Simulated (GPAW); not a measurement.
**Run report: PNH$_{4}$, excited-state calculation**

PNH$_{4}$, computed with RT-TDDFT (HCTH407)/dzp, RKS, scalar-relativistic datasets (GPAW 26.7.0).

The geometry comes from this level: GFN2-xTB.

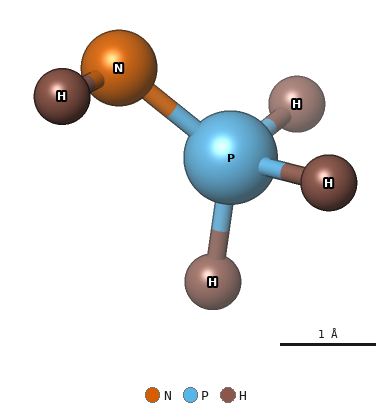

*The structure (ball-and-stick view, seen at a tilt).*

### Input file (calc.py)
```python
import numpy as np
from ase import Atoms
from gpaw import GPAW, setup_paths
from gpaw.atom.configurations import parameters
from gpaw.atom.generator import Generator
from gpaw.lcaotddft import LCAOTDDFT
from gpaw.lcaotddft.dipolemomentwriter import DipoleMomentWriter
from gpaw.tddft.spectrum import photoabsorption_spectrum

mol = Atoms(['N', 'P', 'H', 'H', 'H', 'H'],
    positions=[[  0.614450,  -0.712610,   0.868100],
               [ -0.156770,   0.225050,  -0.081540],
               [  1.035260,  -1.519270,   0.433750],
               [ -1.299680,  -0.179570,  -0.781270],
               [  0.465280,   0.930830,  -1.118320],
               [ -0.658550,   1.255570,   0.679280]])
mol.center(vacuum=4.5)

for symbol in ['H', 'N', 'P']:
    Generator(symbol, xcname='HCTH407', scalarrel=True, nofiles=True, txt=None).run(**parameters[symbol])
setup_paths.insert(0, '.')

calculator = GPAW(mode='lcao',
                  legacy_gpaw=True,
                  poissonsolver={'name': 'MomentCorrectionPoissonSolver', 'poissonsolver': 'fast', 'moment_corrections': 4},
                  symmetry='off',
                  basis='dzp',
                  convergence={'density': 1e-08},
                  maxiter=200,
                  h=0.3,
                  xc='HCTH407',
                  txt='-')
mol.calc = calculator
mol.get_potential_energy()
calculator.write('gs.gpw', mode='all')

td = LCAOTDDFT('gs.gpw', txt='td.txt')
DipoleMomentWriter(td, 'dm.dat')
td.absorption_kick([1e-05, 0.0, 0.0])
td.propagate(20, 600)
photoabsorption_spectrum('dm.dat', 'spec.dat', width=0.2, e_max=15, delta_e=0.1)
spec = np.loadtxt('spec.dat')
w, strength = spec[:, 0], spec[:, 1]
for i in range(1, len(w) - 1):
    if strength[i] > max(strength[i - 1], strength[i + 1], 0.02 * strength.max()):
        print(f'peak at {w[i]:6.2f} eV, S = {strength[i]:.4f} / eV')
```

Run as:
```bash
python calc.py > calc.log
```

### What the program printed
```
___ ___ ___ _ _ _
 |   |   |_  | | | |
 | | | | | . | | | |
 |__ |  _|___|_____|  26.7.0
 |___|_|

units:  Angstrom and eV
cores:  1
OpenMP: False

Versions:
  Python: 3.12.14
  ASE:    3.29.0
  Numpy:  2.5.5
  Scipy:  1.18.1
  Libxc:  7.0.0

        _gpaw.cpython-312-aarch64-linux-gnu.so

Input parameters:
  basis: dzp
  convergence: {density: 1e-08}
  h: 0.3
  maxiter: 200
  mode: lcao
  poissonsolver: {moment_corrections: 4,
                  name: MomentCorrectionPoissonSolver,
                  poissonsolver: fast}
  symmetry: off
  xc: HCTH407

System changes: positions, numbers, cell, pbc, initial_charges, initial_magmoms

Initialize ...

species:
  N:
    name:    Nitrogen
    Z:       7.0
    valence: 5
    core:    2
    charge:  0.0  # [|e|]
    file:    N.HCTH407
    compensation charges:
      type: gauss
      rc: 0.18  # [Å]
      lmax: 2
    cutoffs:
      filter: 1.11  # [Å]
      core: 0.96  # [Å]
    projectors
    | kind |    occ | energy [eV] | rcut [Å] |
    |------|--------|-------------|----------|
    |   2s |  2.000 |     -18.974 |    0.603 |
    |   2p |  3.000 |      -7.299 |    0.529 |
    |    s |        |       8.238 |    0.603 |
    |    p |        |      19.912 |    0.529 |
    |    d |        |       0.000 |    0.577 |

    LCAO basis set for N:
      Name: dzp
      File: N.dzp.basis.gz
      Number of radial functions: 5
      Number of spherical harmonics: 13
        l=0, rc=4.8594 Bohr: 2s-sz confined orbital
        l=1, rc=6.0625 Bohr: 2p-sz confined orbital
        l=0, rc=2.6094 Bohr: 2s-dz split-valence wave
        l=1, rc=3.2656 Bohr: 2p-dz split-valence wave
        l=2, rc=6.0625 Bohr: d-type Gaussian polarization
      Number of RI-basis functions 0

  P:
    name:    Phosphorus
    Z:       15.0
    valence: 5
    core:    10
    charge:  0.0  # [|e|]
    file:    P.HCTH407
    compensation charges:
      type: gauss
      rc: 0.30  # [Å]
      lmax: 2
    cutoffs:
      filter: 1.69  # [Å]
      core: 1.81  # [Å]
    projectors
    | kind |    occ | energy [eV] | rcut [Å] |
    |------|--------|-------------|----------|
    |   3s |  2.000 |     -14.148 |    0.953 |
    |   3p |  3.000 |      -5.675 |    0.953 |
    |    s |        |      13.064 |    0.953 |
    |    p |        |      21.537 |    0.953 |
    |    d |        |       0.000 |    0.953 |

    LCAO basis set for P:
      Name: dzp
      File: P.dzp.basis.gz
      Number of radial functions: 5
      Number of spherical harmonics: 13
        l=0, rc=6.0938 Bohr: 3s-sz confined orbital
        l=1, rc=7.7031 Bohr: 3p-sz confined orbital
        l=0, rc=3.4375 Bohr: 3s-dz split-valence wave
        l=1, rc=4.4688 Bohr: 3p-dz split-valence wave
        l=2, rc=7.7031 Bohr: d-type Gaussian polarization
      Number of RI-basis functions 0

  H:
    name:    Hydrogen
    Z:       1.0
    valence: 1
    core:    0
    charge:  0.0  # [|e|]
    file:    H.HCTH407
    compensation charges:
      type: gauss
      rc: 0.15  # [Å]
      lmax: 2
    cutoffs:
      filter: 0.85  # [Å]
      core: 0.53  # [Å]
    projectors
    | kind |    occ | energy [eV] | rcut [Å] |
    |------|--------|-------------|----------|
    |   1s |  1.000 |      -6.756 |    0.476 |
    |    s |        |      20.455 |    0.476 |
    |    p |        |       0.000 |    0.476 |

    LCAO basis set for H:
      Name: dzp
      File: H.dzp.basis.gz
      Number of radial functions: 3
      Number of spherical harmonics: 5
        l=0, rc=6.4219 Bohr: 1s-sz confined orbital
        l=0, rc=3.6094 Bohr: 1s-dz split-valence wave
        l=1, rc=6.4219 Bohr: p-type Gaussian polarization
      Number of RI-basis functions 0

Reference energy: -10842.249287  # eV

Spin-paired calculation

Convergence criteria:
 Maximum [total energy] change in last 3 cyles: 0.0005 eV / valence electron
 Maximum integral of absolute [dens]ity change: 1e-08 electrons / valence electron
 Maximum integral of absolute [eigenst]ate change: 4e-08 eV^2 / valence electron
 Maximum number of scf [iter]ations: 200
 (Square brackets indicate name in SCF output, whereas a 'c' in
 the SCF output indicates the quantity has converged.)

Symmetries present (total): 1

  ( 1  0  0)
  ( 0  1  0)
  ( 0  0  1)

1 k-point (Gamma)
1 k-point in the irreducible part of the Brillouin zone
       k-points in crystal coordinates                weights
   0:     0.00000000    0.00000000    0.00000000          1/1

Wave functions: LCAO
  Diagonalizer: Serial LAPACK
  Atomic Correction: dense with blas
  Data-type: float

Occupation numbers: # Zero width

Eigensolver
   LCAO using direct dense diagonalizer

Densities:
  Coarse grid: 36*40*36 grid
  Fine grid: 72*80*72 grid
  Total Charge: 0.000000

Density mixing:
  Method: separate
  Backend: msr1
  Linear mixing parameter: 0.05
  old densities: 10
  Width of damping distribution: 1.1
  Damping of long wavelength oscillations: 1  # (no daming)

Hamiltonian:
  XC and Coulomb potentials evaluated on a 72*80*72 grid
  Using the HCTH407 Exchange-Correlation functional
  Interpolation: tri-quintic (5. degree polynomial)
  Poisson solver: FastPoissonSolver using
    Stencil: 6*3+1=19 point O(h^6) finite-difference Laplacian
    FFT axes: []
    FST axes: [np.int64(0), np.int64(2), np.int64(1)]

    1 moment corrections:
      [center] range(0, 4)

XC parameters: HCTH407 with 2 nearest neighbor stencil

Memory estimate:
  Process memory now: 156.48 MiB
  Calculator: 29.51 MiB
    Density: 18.13 MiB
      Arrays: 9.84 MiB
      Localized functions: 0.99 MiB
      Mixer: 7.29 MiB
    Hamiltonian: 9.56 MiB
      Arrays: 6.44 MiB
      XC: 0.00 MiB
      Poisson: 3.04 MiB
      vbar: 0.08 MiB
    Wavefunctions: 1.82 MiB
      C [qnM]: 0.00 MiB
      S, T [2 x qmm]: 0.03 MiB
      P [aqMi]: 0.00 MiB
      BasisFunctions: 1.78 MiB
      Eigensolver: 0.00 MiB

Total number of cores used: 1

Number of atoms: 6
Number of atomic orbitals: 46
Number of bands in calculation: 12
Number of valence electrons: 14
Bands to converge: occupied

... initialized

Initializing position-dependent things.

Density initialized from atomic densities
        .---------------------------.
       /|                           |
      / |                           |
     /  |                           |
    /   |                           |
   /    |                           |
  /     |                           |
 *      |                           |
 |      |         H                 |
 |      |           N               |
 |      |          P H              |
 |      |       H    H              |
 |      |                           |
 |      .---------------------------.
 |     /                           /
 |    /                           /
 |   /                           /
 |  /                           /
 | /                           /
 |/                           /
 *---------------------------*

Atomic positions and initial magnetic moments

Positions:
   0 N      6.414130    5.306660    6.486420    ( 0.0000,  0.0000,  0.0000)
   1 P      5.642910    6.244320    5.536780    ( 0.0000,  0.0000,  0.0000)
   2 H      6.834940    4.500000    6.052070    ( 0.0000,  0.0000,  0.0000)
   3 H      4.500000    5.839700    4.837050    ( 0.0000,  0.0000,  0.0000)
   4 H      6.264960    6.950100    4.500000    ( 0.0000,  0.0000,  0.0000)
   5 H      5.141130    7.274840    6.297600    ( 0.0000,  0.0000,  0.0000)

Unit cell:
           periodic     x           y           z      points  spacing
  1. axis:    no    11.334940    0.000000    0.000000    36     0.3149
  2. axis:    no     0.000000   11.774840    0.000000    40     0.2944
  3. axis:    no     0.000000    0.000000   10.986420    36     0.3052

  Lengths:  11.334940  11.774840  10.986420
  Angles:   90.000000  90.000000  90.000000

Effective grid spacing dv^(1/3) = 0.3047

iter:   1 00:00:01   -25.978304        c
iter:   2 00:00:02   -25.299744        c -0.60
iter:   3 00:00:02   -23.328104        c -0.64
iter:   4 00:00:02   -23.262257        c -1.12
iter:   5 00:00:02   -23.238183        c -1.40
iter:   6 00:00:02   -23.236130        c -2.14
iter:   7 00:00:02   -23.235737c       c -2.55
iter:   8 00:00:03   -23.235705c       c -3.15
iter:   9 00:00:03   -23.235706c       c -3.84
iter:  10 00:00:03   -23.235706c       c -4.14
iter:  11 00:00:03   -23.235706c       c -4.72
iter:  12 00:00:03   -23.235706c       c -5.76
iter:  13 00:00:04   -23.235706c       c -6.07
iter:  14 00:00:04   -23.235706c       c -6.79
iter:  15 00:00:04   -23.235706c       c -7.57
iter:  16 00:00:04   -23.235706c       c -7.93
iter:  17 00:00:04   -23.235706c       c -8.48c

Converged after 17 iterations.

Dipole moment: (-0.202784, 0.170655, -0.439974) |e|*Ang

Energy contributions relative to reference atoms: (reference = -10842.249287)

Kinetic:        +26.585180
Potential:      -25.326351
External:        +0.000000
XC:             -26.408726
Entropy (-ST):   +0.000000
Local:           +1.914191
SIC:             +0.000000
--------------------------
Free energy:    -23.235706
Extrapolated:   -23.235706

 Band  Eigenvalues  Occupancy
    0    -21.09478    2.00000
    1    -16.01303    2.00000
    2    -11.54821    2.00000
    3    -10.50011    2.00000
    4    -10.13983    2.00000
    5     -6.23423    2.00000
    6     -5.45780    2.00000
    7      0.18373    0.00000
    8      0.80338    0.00000
    9      1.37283    0.00000
   10      1.64270    0.00000
   11      3.44571    0.00000

Fermi level: -2.63703

Gap: 5.642 eV
Transition (v -> c):
  (s=0, k=0, n=6, [0.00, 0.00, 0.00]) -> (s=0, k=0, n=7, [0.00, 0.00, 0.00])
No difference between direct/indirect transitions
Writing to gs.gpw (mode='all')

Calculating photoabsorption spectrum from file "dm.dat"
Sinc contamination 0.001297209297314963
Sinc contamination 0.00129721
Calculated photoabsorption spectrum saved to file "spec.dat"
peak at   5.80 eV, S = 0.0684 / eV
peak at   6.40 eV, S = 0.0873 / eV
peak at   8.50 eV, S = 0.4038 / eV
peak at   9.90 eV, S = 0.0532 / eV
peak at  10.80 eV, S = 0.1066 / eV
peak at  11.60 eV, S = 0.6261 / eV
peak at  12.40 eV, S = 1.4005 / eV
peak at  13.40 eV, S = 0.8027 / eV
peak at  14.10 eV, S = 0.7091 / eV
```

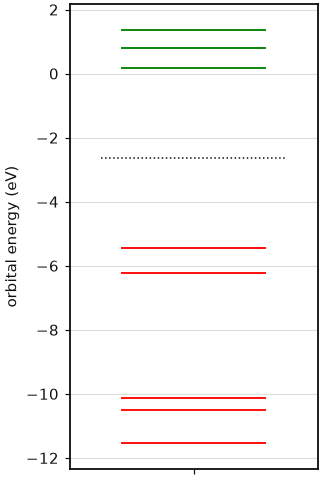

*Orbital energies near the frontier; the dotted line parts filled from empty levels, and levels within 0.02 eV of each other stand side by side.*

Highest filled −5.46 eV, lowest empty 0.18 eV, 5.64 eV apart.

### Results in brief

```json
{"quantity": "outcome", "value": "converged"}
{"quantity": "energy relative to the program's reference atoms", "value": "−23.2357 eV"}
{"quantity": "basis functions", "value": "46"}
{"quantity": "HOMO", "value": "−5.46 eV"}
{"quantity": "LUMO", "value": "0.18 eV"}
{"quantity": "dipole moment", "value": "2.47 D"}
{"quantity": "hardware", "value": "1 thread of Arm Neoverse V2, 24 GiB of memory available, shared host"}
{"quantity": "wall time", "value": "3.7 min"}
{"quantity": "peak memory", "value": "0.27 GiB"}
```

### Remarks

Further notes kept with the run: datasets made with stock radii, not tested. On so coarse a grid the energy depends on the position of the molecule, which gives spurious forces.
